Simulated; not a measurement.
SnO2: single-point calculation

SnO2 (P4₂/mnm, 6 atoms in the cell), computed with DFT, PBEsol, plane waves, PAW, spin-orbit coupling.

The structure was built on a prototype by a generator; it need not be a known phase. Figures and captions count atoms from 1; the log counts them from 0 in places.

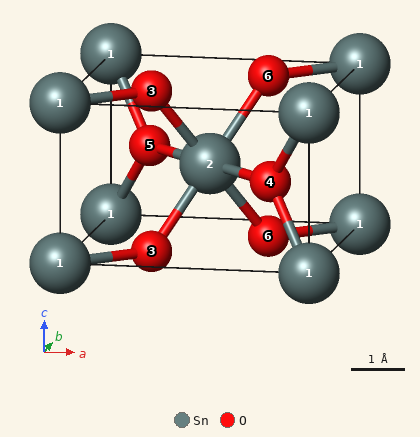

**Figure 1.** The input geometry (ball-and-stick view of the cell of the calculation, seen slightly off an axis; atoms are numbered from 1 in the order of the input).

## Key numbers

- outcome: converged
- space group (tolerance 0.01 Å): P4₂/mnm (136)
- electrons treated: 52
- free energy: −14147.1234 eV
- Fermi energy: 10.032 eV
- gap on the k-point mesh: 1.28 eV
- net moment of the cell: 0.00 μB
- integrated absolute moment: 0.00 μB
- pressure: 6.18 GPa
- largest force (length of the vector): 0.053 eV/Å
- hardware: 8 threads of Intel Xeon @ 2.50GHz (Skylake/Cascade Lake), 189 GiB of memory available, shared host
- wall time: 7.4 s (CPU time 45 s)
- peak memory: 0.92 GiB

## Remarks

Settings chosen away from the usual ones: kpoints.mp_grid.grid = [4, 4, 5]. These settings are looser than, or depart from, a standard set-up, so the numbers are not reference values for this system.

## The input
```yaml
crystal:
  lattice:
    - [4.8064879623, 0.0, 0.0]
    - [0.0, 4.8064879623, 0.0]
    - [0.0, 0.0, 3.0954025303]
  atoms:
    - { symbol: Sn, position: [0.0, 0.0, 0.0] }
    - { symbol: Sn, position: [0.5, 0.5, 0.5] }
    - { symbol: O, position: [0.30496, 0.30496, 0.0] }
    - { symbol: O, position: [0.80496, 0.19504, 0.5] }
    - { symbol: O, position: [0.19504, 0.80496, 0.5] }
    - { symbol: O, position: [0.69504, 0.69504, 0.0] }
basis:
  ecutwfc: 420
  ecutrho_ratio: 4
kpoints:
  mp_grid: { grid: [4, 4, 5] }
hamiltonian:
  xc: pbesol
scf:
  occupations: { method: gaussian, width: 0.05 }
output:
  forces: true
  stress: true
  write_density: true
  write_potential: true
  elf: true
  volumetric_format: npy
magnetization:
  noncollinear: true
  spin_orbit: true
```

Run as:
```bash
dft run input.yaml --threads 8 --pin off --max-ram 15360MiB --backend cpu --events-out ev --progress --plain --runs-dir out
```

## What the program printed
```
Engine: dft, x86_64-unknown-linux-gnu
Pseudopotentials: kind: paw_fr
Pseudopotential: Sn, paw_fr, valence charge 14, recommended cutoff 420 eV (normal), Sn.paw#standard-fr
Pseudopotential: O, paw_fr, valence charge 6, recommended cutoff 420 eV (normal), O.paw#standard-fr
Functional definition: PBEsol
  exchange = pbesol_x
  correlation = pbesol_c
non-collinear run that drives no moment, with spin-orbit: no starting moment large enough to seed its density (crystal.atoms[].spin), no starting occupations that ask for one, no magnetisation constraint and no magnetic field, so the semilocal B_xc is pinned to zero
Crystal: 6 atoms, lattice volume = 71.511 Å³
Basis set: ecut = 420 eV, 1399 PW (Γ), exchange–correlation on 72×72×48 points (8 copies of the dense FFT grid, shifted against one another)
Bands: 64, of which v1, the nominal top of the filled ones, is band 52 counted from 1 (51 counted from 0)
Symmetry: 16 space group operations + 16 with time reversal
Magnetic group: BNS 136.496 (UNI 1156), of the structure as read, at distance tolerance 4.2e-5 Å
k-points: 18 of 80
Projection manifold: j_resolved (fully-relativistic pseudo-atomic orbitals)
Non-local potential: Sn, projectors of the file, l = 0: 2, l = 1: 4, l = 2: 4, l = 3: 4
Non-local potential: O, projectors of the file, l = 0: 2, l = 1: 4, l = 2: 2
PAW form: soft (Blöchl's): semilocal exchange-correlation on the pseudo side does not see the compensation charge
PAW frozen core: Sn, regenerated for the run's functional, and the local potential with it (the file was generated under x = pbe(κ = 0.804, μ = 0.2195149727645171), c = pbe(β = 0.06672455060314922))
PAW frozen core: O, regenerated for the run's functional, and the local potential with it (the file was generated under x = pbe(κ = 0.804, μ = 0.2195149727645171), c = pbe(β = 0.06672455060314922))
PAW one-centre angular grid: Sn, 590 points (default); XC on 64 Gauss nodes
PAW one-centre angular grid: O, 110 points (default); XC on 64 Gauss nodes
Initial density: superposition of atomic densities (chi_scale 0.1, normalization cell, long waves kept (reshape's long-wave potential 0.00 eV rms))
Initial wavefunctions: pseudopotential atomic-orbital guess
Functional: x = pbesol(κ = 0.804, μ = 0.12345679012345678), c = pbesol(β = 0.046)
SCF iter   1: F=—  HF=-14147.985437 eV  |F-HF|=—  |Δ(HF+E_count)|=         —  Δρ=8.11e-2  dr2=3.21e0  dr2_m=0.00e0 (ungated)  ethr=3.10e-3  |M|=0.00e0 ∫|m|=0.00e0 μB  |m|>n=0.0e0 m-floor=0.0e0 τ_xc=0.0e0  β_m=0.30  ⟨swp⟩=6.9  Hψ=2843  notcnv=0  defer=20
preconditioner: auto → Resta (q_TF=auto, 2.587 Å⁻¹)  ε∞=3.5  [insulator: Δε(μ)=1.736 eV  Ē_g=20.134 eV  σ=0.050 eV  W_gap=1.00  n_scr=18 (ndim 8)  ℏωp=31.7 eV  f_vac=0.000  D(μ)=0.00/eV (n_scr^D=0)  ε∞_Penn≈3.5]
spin=Noncollinear: Resta preconditioning applied to the charge; magnetization (m_x, m_y, m_z) channels mix plain (no charge-response kernel on spin).
SCF iter   2: F=—  HF=-14147.435795 eV  |F-HF|=—  |Δ(HF+E_count)|=   5.50e-1  Δρ=5.37e-2  dr2=1.24e0  dr2_m=0.00e0 (ungated)  ethr=3.10e-3  |M|=0.00e0 ∫|m|=0.00e0 μB  |m|>n=0.0e0 m-floor=0.0e0 τ_xc=0.0e0  β_m=0.53  ⟨swp⟩=2.6  Hψ=834  notcnv=0  defer=108
SCF iter   3: F=—  HF=-14147.135153 eV  |F-HF|=—  |Δ(HF+E_count)|=   3.01e-1  Δρ=1.29e-2  dr2=7.93e-2  dr2_m=0.00e0 (ungated)  ethr=2.38e-3  |M|=0.00e0 ∫|m|=0.00e0 μB  |m|>n=0.0e0 m-floor=0.0e0 τ_xc=0.0e0  β_m=0.61  ⟨swp⟩=3.0  Hψ=1044  notcnv=0  defer=108
SCF iter   4: F=—  HF=-14147.121009 eV  |F-HF|=—  |Δ(HF+E_count)|=   1.41e-2  Δρ=2.37e-3  dr2=2.99e-3  dr2_m=0.00e0 (ungated)  ethr=1.52e-4  |M|=0.00e0 ∫|m|=0.00e0 μB  |m|>n=0.0e0 m-floor=0.0e0 τ_xc=0.0e0  β_m=0.75  ⟨swp⟩=3.0  Hψ=818  notcnv=0  defer=108
SCF iter   5: F=—  HF=-14147.123177 eV  |F-HF|=—  |Δ(HF+E_count)|=   2.17e-3  Δρ=7.13e-4  dr2=3.09e-4  dr2_m=0.00e0 (ungated)  ethr=5.75e-6  |M|=0.00e0 ∫|m|=0.00e0 μB  |m|>n=0.0e0 m-floor=0.0e0 τ_xc=0.0e0  β_m=0.87  ⟨swp⟩=2.8  Hψ=884  notcnv=0  defer=108
SCF iter   6: F=—  HF=-14147.123404 eV  |F-HF|=—  |Δ(HF+E_count)|=   2.27e-4  Δρ=9.12e-5  dr2=6.22e-6  dr2_m=0.00e0 (ungated)  ethr=5.95e-7  |M|=0.00e0 ∫|m|=0.00e0 μB  |m|>n=0.0e0 m-floor=0.0e0 τ_xc=0.0e0  β_m=0.94  ⟨swp⟩=2.3  Hψ=796  notcnv=0  defer=108
SCF iter   7: F=—  HF=-14147.123410 eV  |F-HF|=—  |Δ(HF+E_count)|=   6.43e-6  Δρ=1.59e-5  dr2=2.16e-7  dr2_m=0.00e0 (ungated)  ethr=1.20e-8  |M|=0.00e0 ∫|m|=0.00e0 μB  |m|>n=0.0e0 m-floor=0.0e0 τ_xc=0.0e0  β_m=0.97  ⟨swp⟩=2.0  Hψ=852  notcnv=0  defer=108
SCF iter   8: F=-14147.123410 eV  HF=-14147.123410 eV  |F-HF|=6.03e-9  |Δ(HF+E_count)|=   2.16e-7  Δρ=3.01e-6  dr2=6.25e-9  dr2_m=0.00e0 (ungated)  ethr=1.92e-10  |M|=0.00e0 ∫|m|=0.00e0 μB  |m|>n=0.0e0 m-floor=0.0e0 τ_xc=0.0e0  ⟨swp⟩=17.3  Hψ=4344  notcnv=0
SCF 1 converged in 8 iterations: F = -14147.123410 eV  dr2 = 6.25e-9
  greatest PAW one-centre occupation: 0.997 electrons in one spin orbital (limit 2), on the Sn atom at site 0 (counted from 0), in its partial waves of l = 2
```

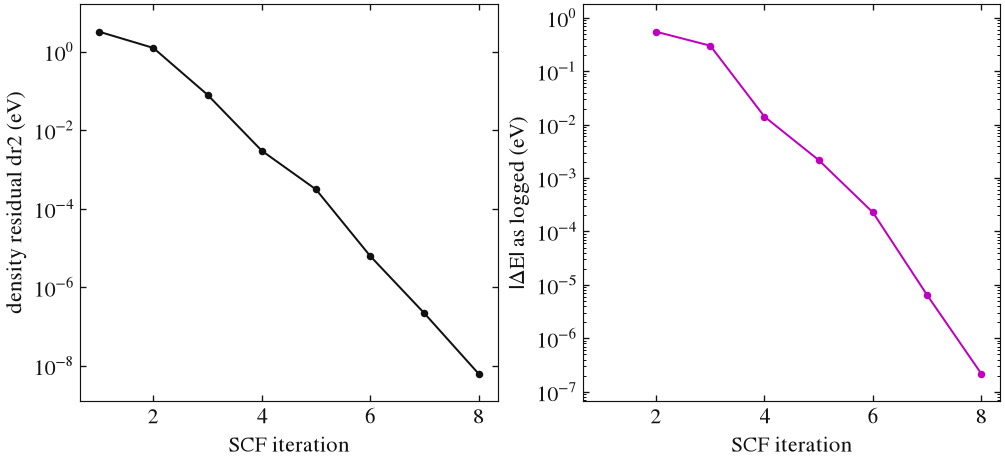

**Figure 2.** Convergence of the self-consistent field: density residual dr2 and size of the energy change against the SCF iteration. The residual falls at every step.

```
SCF converged after 8 iterations
Magnetization: |M| = 0.0000 μB,  M = (+0.0000, +0.0000, +0.0000) μB
Absolute magnetization: 0.0000 μB (∫|m|)
  site 0: m = (+0.0000, +0.0000, +0.0000) μB, |m| = 0.0000 μB  (R = 0.84 Å)
  site 1: m = (+0.0000, +0.0000, +0.0000) μB, |m| = 0.0000 μB  (R = 0.84 Å)
  site 2: m = (+0.0000, +0.0000, +0.0000) μB, |m| = 0.0000 μB  (R = 0.84 Å)
  site 3: m = (+0.0000, +0.0000, +0.0000) μB, |m| = 0.0000 μB  (R = 0.84 Å)
  site 4: m = (+0.0000, +0.0000, +0.0000) μB, |m| = 0.0000 μB  (R = 0.84 Å)
  site 5: m = (+0.0000, +0.0000, +0.0000) μB, |m| = 0.0000 μB  (R = 0.84 Å)
Free energy (F): -14147.123410 eV
Harris-Foulkes:  -14147.123410 eV  (|F-HF|=6.03e-9)
Internal energy: -14147.123410 eV  (E = F + TS)
E sigma→0 (E₀):  -14147.123410 eV
Fermi energy:    10.031586 eV
--- Per-component energies (eV) ---
  E_band       = -122.222363
  E_kinetic    = 1083.533953
  E_local      = -2887.764152  (includes V_loc(G=0)·N_el)
  E_nonlocal   = 139.930365
  E_hartree    = 1497.434915
  E_xc         = -1045.097396
  E_vxc        = -563.045946  (∫ρ·V_xc dr)
  E_paw        = -8768.547915  (= ΣΔE_a)
  E_vpaw       = -889.756567  (= ΣTr[D̂ρ^β])
  E_aug_tail   = 0.009925  (compensation charges beyond the density's cutoff)
  E_ewald      = -4167.340594
  E_core_change = 0.717489  (= ΣΔE_core)
  E_smearing   = -0.000000  (= −TS)
  E_closure    = 0.000000  (closes the sum)
  Σ components = -14147.123410   (vs F -14147.123410, Δ=0.00e0)
--- Forces (eV/Å), atoms counted from 1 ---
  atom   1  Sn     0.00000000    -0.00000000     0.00000000
  atom   2  Sn     0.00000000    -0.00000000     0.00000000
  atom   3  O     -0.03759092    -0.03759092     0.00000000
  atom   4  O     -0.03759092     0.03759092     0.00000000
  atom   5  O      0.03759092    -0.03759092     0.00000000
  atom   6  O      0.03759092     0.03759092     0.00000000
  max |Σ_I F_I| component: 2.08e-17 eV/Å
--- Stress (GPa, compression-positive) ---
        2.296484       0.000000       0.000000
        0.000000       2.296484       0.000000
        0.000000       0.000000      13.945736
  P = ⅓ Tr σ = 6.1796 GPa (61.796 kbar)
--- Band table (eV; the first three rows and the last of 18) ---
  k-point 0: bands = ["-11.8522", "-11.8522", "-11.3281", "-11.3281", "-11.1455", "-11.1455", "-11.0663", "-11.0663", "-10.4263", "-10.4263", "-10.3966", "-10.3966", "-10.1886", "-10.1886", "-10.0393", "-10.0393", "-9.9917", "-9.9917", "-9.9871", "-9.9871", "-9.5324", "-9.5324", "-7.7716", "-7.7716", "-7.7339", "-7.7339", "-5.8900", "-5.8900", "1.0500", "1.0500", "4.9895", "4.9895", "5.0979", "5.0979", "5.6574", "5.6574", "6.1779", "6.1779", "7.3505", "7.3505", "7.4252", "7.4252", "8.2422", "8.2422", "8.2587", "8.2587", "8.5223", "8.5223", "8.5460", "8.5460", "9.3900", "9.3900", "10.6731", "10.6731", "15.7136", "15.7136", "15.9139", "15.9139", "15.9470", "15.9470", "19.4683", "19.4683", "20.1073", "20.1073"]
  k-point 1: bands = ["-11.6768", "-11.6768", "-11.3456", "-11.3456", "-11.3043", "-11.3043", "-11.1160", "-11.1160", "-10.4510", "-10.4510", "-10.4127", "-10.4127", "-10.3439", "-10.3439", "-10.1135", "-10.1135", "-10.0330", "-10.0330", "-9.9946", "-9.9946", "-9.3381", "-9.3381", "-7.1080", "-7.1080", "-7.0700", "-7.0700", "-6.1732", "-6.1732", "1.0792", "1.0792", "5.2399", "5.2399", "5.3341", "5.3341", "5.4884", "5.4884", "5.4964", "5.4964", "6.4550", "6.4550", "6.9170", "6.9170", "6.9361", "6.9361", "6.9717", "6.9717", "8.5527", "8.5527", "8.5653", "8.5653", "9.0684", "9.0684", "12.5916", "12.5916", "16.4860", "16.4860", "17.2220", "17.2220", "17.4831", "17.4831", "18.2981", "18.2981", "20.7187", "20.7187"]
  k-point 2: bands = ["-11.6372", "-11.6372", "-11.6358", "-11.6358", "-11.3482", "-11.3482", "-11.1553", "-11.1553", "-10.4169", "-10.4169", "-10.4112", "-10.4112", "-10.3492", "-10.3492", "-10.1893", "-10.1893", "-9.9743", "-9.9743", "-9.9700", "-9.9700", "-8.4545", "-8.4545", "-7.1170", "-7.1170", "-6.1680", "-6.1680", "-6.1497", "-6.1497", "1.5028", "1.5028", "2.9913", "2.9913", "5.1006", "5.1006", "5.1553", "5.1553", "5.2339", "5.2339", "5.9258", "5.9258", "6.4686", "6.4686", "6.4798", "6.4798", "7.2172", "7.2172", "8.2242", "8.2242", "8.2313", "8.2313", "8.2345", "8.2345", "14.7707", "14.7707", "16.1618", "16.1618", "18.1916", "18.1916", "19.3445", "19.3445", "19.6678", "19.6678", "19.7496", "19.7496"]
  k-point 17: bands = ["-11.6463", "-11.6463", "-11.6463", "-11.6463", "-11.2638", "-11.2638", "-11.2638", "-11.2638", "-10.4236", "-10.4236", "-10.4236", "-10.4236", "-10.2892", "-10.2892", "-10.2892", "-10.2892", "-9.9707", "-9.9707", "-9.9707", "-9.9707", "-7.6335", "-7.6335", "-7.6335", "-7.6335", "-6.2350", "-6.2350", "-6.2350", "-6.2350", "1.5520", "1.5520", "1.5520", "1.5520", "4.5009", "4.5009", "4.5009", "4.5009", "6.5389", "6.5389", "6.5389", "6.5389", "6.7744", "6.7744", "6.7744", "6.7744", "8.4362", "8.4362", "8.4362", "8.4362", "8.4712", "8.4712", "8.4712", "8.4712", "14.1700", "14.1700", "14.1700", "14.1700", "18.2318", "18.2318", "18.2318", "18.2318", "20.1892", "20.1892", "20.1892", "20.1892"]
```

## File rho_z.tsv
```
# z_ang	rho[e/angstrom^3]	m_x[e/angstrom^3]	m_y[e/angstrom^3]	m_z[e/angstrom^3]	m_norm[e/angstrom^3]
# format = dft-planar-average/11
# lattice	4.806487962	0.000000000	0.000000000
# lattice	0.000000000	4.806487962	0.000000000
# lattice	0.000000000	0.000000000	3.095402530
# sites	6
# site	50	0.000000000	0.000000000	0.000000000
# site	50	2.403243981	2.403243981	1.547701265
# site	8	1.465786569	1.465786569	0.000000000
# site	8	3.869030550	0.937457412	1.547701265
# site	8	0.937457412	3.869030550	1.547701265
# site	8	3.340701393	3.340701393	0.000000000
0.000000	1.172098e0	0.000000e0	0.000000e0	0.000000e0	0.000000e0
0.128975	1.101512e0	0.000000e0	0.000000e0	0.000000e0	0.000000e0
0.257950	9.192336e-1	0.000000e0	0.000000e0	0.000000e0	0.000000e0
0.386925	6.957483e-1	0.000000e0	0.000000e0	0.000000e0	0.000000e0
0.515900	5.034298e-1	0.000000e0	0.000000e0	0.000000e0	0.000000e0
0.644876	3.842224e-1	0.000000e0	0.000000e0	0.000000e0	0.000000e0
0.773851	3.455408e-1	0.000000e0	0.000000e0	0.000000e0	0.000000e0
0.902826	3.842224e-1	0.000000e0	0.000000e0	0.000000e0	0.000000e0
1.031801	5.034298e-1	0.000000e0	0.000000e0	0.000000e0	0.000000e0
1.160776	6.957483e-1	0.000000e0	0.000000e0	0.000000e0	0.000000e0
1.289751	9.192336e-1	0.000000e0	0.000000e0	0.000000e0	0.000000e0
1.418726	1.101512e0	0.000000e0	0.000000e0	0.000000e0	0.000000e0
1.547701	1.172098e0	0.000000e0	0.000000e0	0.000000e0	0.000000e0
1.676676	1.101512e0	0.000000e0	0.000000e0	0.000000e0	0.000000e0
1.805651	9.192336e-1	0.000000e0	0.000000e0	0.000000e0	0.000000e0
1.934627	6.957483e-1	0.000000e0	0.000000e0	0.000000e0	0.000000e0
2.063602	5.034298e-1	0.000000e0	0.000000e0	0.000000e0	0.000000e0
2.192577	3.842224e-1	0.000000e0	0.000000e0	0.000000e0	0.000000e0
2.321552	3.455408e-1	0.000000e0	0.000000e0	0.000000e0	0.000000e0
2.450527	3.842224e-1	0.000000e0	0.000000e0	0.000000e0	0.000000e0
2.579502	5.034298e-1	0.000000e0	0.000000e0	0.000000e0	0.000000e0
2.708477	6.957483e-1	0.000000e0	0.000000e0	0.000000e0	0.000000e0
2.837452	9.192336e-1	0.000000e0	0.000000e0	0.000000e0	0.000000e0
2.966427	1.101512e0	0.000000e0	0.000000e0	0.000000e0	0.000000e0
```

## File v_z.tsv
```
# z_ang	v_es[eV]	v_tot[eV]	b_x[eV]	b_y[eV]	b_z[eV]
# format = dft-planar-average/11
# xc	pbesol
# density_cutoff_ev	1680
# datasets	Sn=:simpson_from_first_knot:soft:shift=-491648	O=:simpson_from_first_knot:soft:shift=-235518
# lattice	4.806487962	0.000000000	0.000000000
# lattice	0.000000000	4.806487962	0.000000000
# lattice	0.000000000	0.000000000	3.095402530
# sites	6
# site	50	0.000000000	0.000000000	0.000000000
# site	50	2.403243981	2.403243981	1.547701265
# site	8	1.465786569	1.465786569	0.000000000
# site	8	3.869030550	0.937457412	1.547701265
# site	8	0.937457412	3.869030550	1.547701265
# site	8	3.340701393	3.340701393	0.000000000
0.000000	6.659129e0	-5.978645e0	0.000000e0	0.000000e0	0.000000e0
0.128975	6.752611e0	-5.735502e0	0.000000e0	0.000000e0	0.000000e0
0.257950	7.037130e0	-5.059972e0	0.000000e0	0.000000e0	0.000000e0
0.386925	7.473042e0	-4.099820e0	0.000000e0	0.000000e0	0.000000e0
0.515900	8.052160e0	-2.959486e0	0.000000e0	0.000000e0	0.000000e0
0.644876	8.639071e0	-1.910531e0	0.000000e0	0.000000e0	0.000000e0
0.773851	8.880015e0	-1.485868e0	0.000000e0	0.000000e0	0.000000e0
0.902826	8.639071e0	-1.910531e0	0.000000e0	0.000000e0	0.000000e0
1.031801	8.052160e0	-2.959486e0	0.000000e0	0.000000e0	0.000000e0
1.160776	7.473042e0	-4.099820e0	0.000000e0	0.000000e0	0.000000e0
1.289751	7.037130e0	-5.059972e0	0.000000e0	0.000000e0	0.000000e0
1.418726	6.752611e0	-5.735502e0	0.000000e0	0.000000e0	0.000000e0
1.547701	6.659129e0	-5.978645e0	0.000000e0	0.000000e0	0.000000e0
1.676676	6.752611e0	-5.735502e0	0.000000e0	0.000000e0	0.000000e0
1.805651	7.037130e0	-5.059972e0	0.000000e0	0.000000e0	0.000000e0
1.934627	7.473042e0	-4.099820e0	0.000000e0	0.000000e0	0.000000e0
2.063602	8.052160e0	-2.959486e0	0.000000e0	0.000000e0	0.000000e0
2.192577	8.639071e0	-1.910531e0	0.000000e0	0.000000e0	0.000000e0
2.321552	8.880015e0	-1.485868e0	0.000000e0	0.000000e0	0.000000e0
2.450527	8.639071e0	-1.910531e0	0.000000e0	0.000000e0	0.000000e0
2.579502	8.052160e0	-2.959486e0	0.000000e0	0.000000e0	0.000000e0
2.708477	7.473042e0	-4.099820e0	0.000000e0	0.000000e0	0.000000e0
2.837452	7.037130e0	-5.059972e0	0.000000e0	0.000000e0	0.000000e0
2.966427	6.752611e0	-5.735502e0	0.000000e0	0.000000e0	0.000000e0
```
